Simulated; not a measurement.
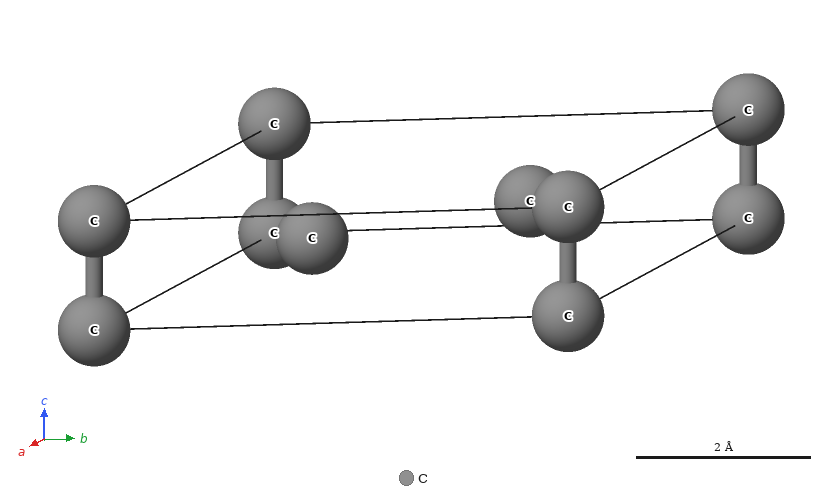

Ball-and-stick representation of a periodic structure, projected slightly off an axis. The frame is the conventional unit cell; atoms at its boundary are shown with their periodic copies.

Cell dimensions are a = 5.508 Å, b = 5.508 Å, c = 1.285 Å, α = 90.00°, β = 90.00°, γ = 120.00°.

Bonding distances used: C–C up to 1.76 Å (cut-off distances).

What is the number of atoms per cell?

Answer. 3 (carbon), counting shared atoms by their share.

Determine the space group.

Answer. P6/mmm (No. 191), with C on 1a and C on 2d.

Does the bonding give isolated units, chains, sheets or a framework?

Answer. The bonds build C chains along [001].

The structure comes from a textbook structure type filled with this element (whether it is the usual form wasn't checked). Earlier steps of the study may have refined or changed the cell and positions. It was set up as input for a calculation with the program.

Run time: the PBEsol cell relaxation behind this (3 atoms in its input) was stopped at its time limit after 4.1 min of wall time on one thread (processor not recorded). The program was a development build.
